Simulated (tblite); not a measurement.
**C₈H₂₀Ge: frequency calculation**

The run: frequency calculation of C₈H₂₀Ge (tetraethylgermane), SMILES C[CH2][Ge]([CH2]C)([CH2]C)[CH2]C. Method and program: GFN2-xTB harmonic vibrations, gas phase (tblite 0.8.0).

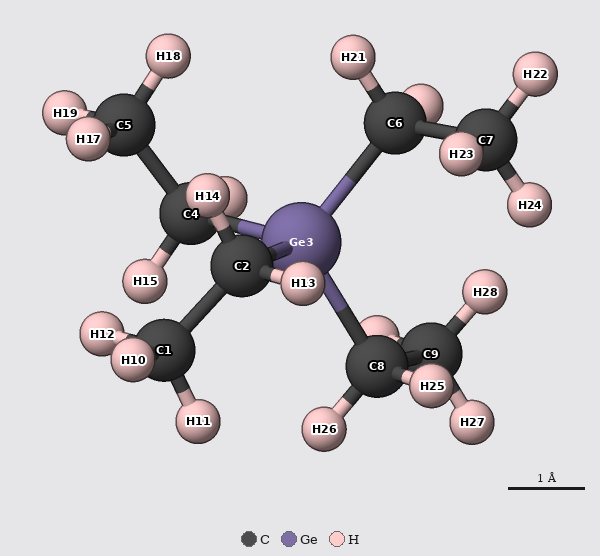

**Figure 1.** The structure as given in the input (ball-and-stick view, seen at a tilt; atoms are numbered from 1 in the order of the input). Sticks mark near contacts. Bond lengths as drawn: C–C 1.52 Å, C–Ge 2.01 Å and C–H 1.09 Å.

## Summary

```tsv
quantity	value
outcome	converged
total energy	−795.2814 eV
zero-point energy	161.9230 kcal/mol
hardware	1 CPU thread, shared host
wall time	4.4 s
peak memory	0.19 GiB
```

## The input
```
{"job": {"kind": "ir", "xc": "GFN2-xTB", "basis": "xTB"}, "charge": 0, "multiplicity": 1}
C     -1.529579    -2.391869     0.845764
C     -1.015210    -1.060523     1.373359
Ge    -0.001072     0.002745     0.001129
C     -1.146767     0.302953    -1.622905
C     -2.472048     0.981398    -1.309782
C      0.508346     1.782495     0.785458
C      1.457320     1.669378     1.969454
C      1.648539    -1.014566    -0.532371
C      2.539144    -0.252816    -1.502661
H     -2.084806    -2.926350     1.615798
H     -0.702259    -3.020772     0.523991
H     -2.189582    -2.238693    -0.005516
H     -0.364593    -1.236316     2.230646
H     -1.852016    -0.458881     1.730116
H     -1.330522    -0.659748    -2.101065
H     -0.588372     0.908158    -2.337350
H     -3.051117     0.387019    -0.606390
H     -2.305009     1.961161    -0.867633
H     -3.064666     1.112295    -2.214347
H      0.966663     2.388780     0.003073
H     -0.399273     2.301228     1.095416
H      1.718363     2.654593     2.354224
H      0.997223     1.100868     2.774935
H      2.374895     1.162468     1.678294
H      2.211861    -1.260983     0.368461
H      1.344864    -1.959952    -0.982880
H      3.426609    -0.832844    -1.752800
H      2.860495     0.691592    -1.068497
H      2.002756    -0.036913    -2.424201
```

The first line tells a small driver script what to run in tblite; the rest is the geometry in Å.

Command:
```bash
OMP_NUM_THREADS=1 python <driver script> task.json out
```

## Log
```
mode    cm-1     km/mol
  1      42.5      0.00
  2      44.9      0.00
  3      45.2      0.00
  4      52.6      0.00
  5      84.3      0.06
  6     110.1      0.88
  7     110.8      0.88
  8     125.7      0.00
  9     136.6      1.17
 10     211.6      0.00
 11     219.2      0.04
 12     220.3      0.04
 13     235.3      0.81
 14     241.8      0.00
 15     267.2      7.42
 16     267.4      7.51
 17     307.1     14.27
 18     479.9      0.00
 19     541.9     26.62
 20     547.2     58.87
 21     547.4     58.75
 22     691.7     61.14
 23     692.2     61.06
 24     708.8      0.05
 25     726.8     87.19
 26     952.7      4.24
 27     952.9      4.23
 28     957.8      0.01
 29     971.2     19.15
 30    1003.5      9.92
 31    1003.5      9.85
 32    1006.5      0.02
 33    1007.7     11.50
 34    1068.9      4.19
 35    1069.1      6.72
 36    1069.3      2.60
 37    1077.3     16.97
 38    1233.9      0.03
 39    1234.9      1.89
 40    1234.9      1.86
 41    1238.3      7.08
 42    1250.5      0.02
 43    1252.4      7.72
 44    1252.4      7.84
 45    1257.8      0.35
 46    1410.8      0.55
 47    1410.8      0.58
 48    1413.3      0.00
 49    1413.5      0.09
 50    1466.4      0.00
 51    1469.5      0.28
 52    1469.6      0.29
 53    1471.3      0.01
 54    1503.3      3.25
 55    1503.4      2.92
 56    1505.5      1.43
 57    1505.9      1.94
 58    1505.9      1.86
 59    1506.1      0.24
 60    1507.1      2.80
 61    1507.8      0.01
 62    2957.6     24.76
 63    2957.9     16.72
 64    2958.9     22.99
 65    2962.7     70.23
 66    2971.3      2.48
 67    2973.2     19.06
 68    2975.0     71.25
 69    2976.2     61.55
 70    3003.5     79.28
 71    3003.8     63.98
 72    3004.8     76.72
 73    3005.1     57.45
 74    3020.2     47.03
 75    3020.6     47.09
 76    3021.4     50.49
 77    3022.4     30.75
 78    3025.5      3.60
 79    3027.1     50.98
 80    3027.4     45.39
 81    3028.5     44.89
ZPE 677.489  H(298)-E 720.895  G(298)-E 571.445 kJ/mol  S 501.26 J/(mol K)
```

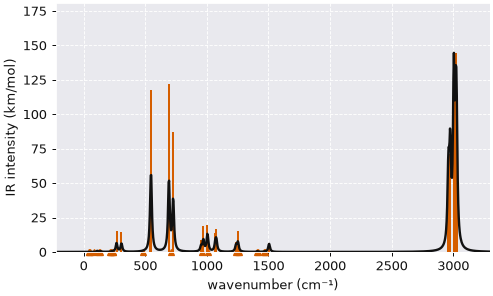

**Figure 2.** Harmonic infrared spectrum, unscaled: sticks (degenerate modes added up, dark ones marked on the axis) with a Lorentzian envelope of 16 cm⁻¹ full width, scaled to the tallest stick. 81 modes from 42 to 3028 cm⁻¹, none imaginary. The strongest line is at 3021 cm⁻¹ (145 km/mol).
